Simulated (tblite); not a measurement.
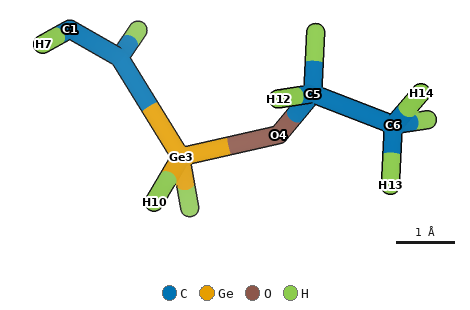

**Figure 1.** The structure (stick view, seen at a tilt; atoms are numbered from 1 in the order of the input). Sticks mark near contacts.

## Frequency calculation, with input and output: C4H9GeO

- system: C4H9GeO, multiplicity 2
- method: GFN2-xTB harmonic vibrations, gas phase (tblite 0.8.0)

It belongs to a series of runs on one base structure; here: H removed from sp2 C.

**Input file**
```
{"job": {"kind": "ir", "xc": "GFN2-xTB", "basis": "xTB"}, "charge": 0, "multiplicity": 2}
C      3.136801    -0.611651     1.104860
C      2.466836    -0.829359     0.041023
Ge     1.250442     0.504547    -0.924373
O     -0.419379    -0.029736    -0.805688
C     -1.207556    -0.133966     0.361457
C     -2.659058     0.158469     0.010747
H      3.345658     0.205105     1.758912
H      2.415928    -1.786536    -0.462439
H      1.340995     0.508829    -2.435478
H      1.338922     1.914982    -0.332331
H     -1.117880    -1.149828     0.765424
H     -0.862493     0.567227     1.131666
H     -2.751092     1.170366    -0.376089
H     -3.283461     0.054718     0.894264
H     -2.999078    -0.535180    -0.753867
```

The first line tells a small driver script what to run in tblite; the rest is the geometry in Å.

Command:
```bash
OMP_NUM_THREADS=1 python <driver script> task.json out
```

**Output**
```
mode    cm-1     km/mol
  1     -19.3      0.14
  2      34.6      0.50
  3      70.1      2.21
  4     132.0      8.53
  5     161.3      2.58
  6     209.6      4.08
  7     223.8      0.76
  8     316.9     18.85
  9     336.5     19.32
 10     453.0     39.30
 11     528.5     27.43
 12     551.6     95.16
 13     624.6     33.60
 14     642.0    310.25
 15     719.2    298.95
 16     774.1     24.12
 17     829.4      2.42
 18     898.9     40.06
 19     941.5     37.59
 20    1078.0     26.65
 21    1079.8     42.17
 22    1115.0     89.73
 23    1147.1     11.87
 24    1265.5      1.40
 25    1341.7     12.45
 26    1398.6      8.70
 27    1476.1      3.31
 28    1487.1      1.67
 29    1495.5      2.32
 30    1672.7    192.77
 31    1752.1    168.59
 32    1884.9    521.76
 33    2875.2     58.73
 34    2903.2     51.08
 35    2979.4     12.89
 36    3038.9     25.56
 37    3041.0     32.88
 38    3047.2     23.04
 39    3166.0     23.18
```

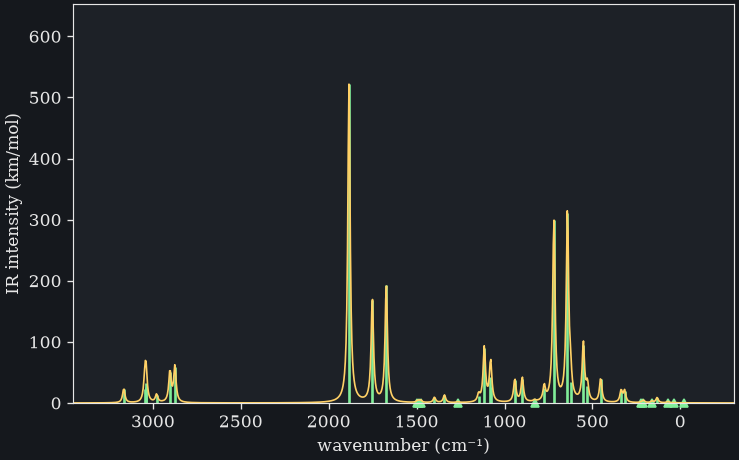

**Figure 2.** Harmonic infrared spectrum, unscaled: sticks (degenerate modes added up, dark ones marked on the axis) with a Lorentzian envelope of 16 cm⁻¹ full width, scaled to the tallest stick; imaginary modes are drawn at negative wavenumbers. 39 modes from 19i to 3166 cm⁻¹, 1 imaginary beyond 8i (19i cm⁻¹): not a clean minimum; so soft a mode can be a shallow saddle, an incomplete relaxation or noise of the force constants. The strongest line is at 1885 cm⁻¹ (522 km/mol).

**Results in brief**

- outcome: converged
- total energy: −517.6304 eV
- zero-point energy: 68.1800 kcal/mol
- hardware: 1 CPU thread, shared host
- peak memory: 0.18 GiB

The GFN2-xTB harmonic vibrations run behind this (15 atoms in its input) took 0.32 s of wall time on one thread of Arm Neoverse V2. The machine was shared with other jobs.
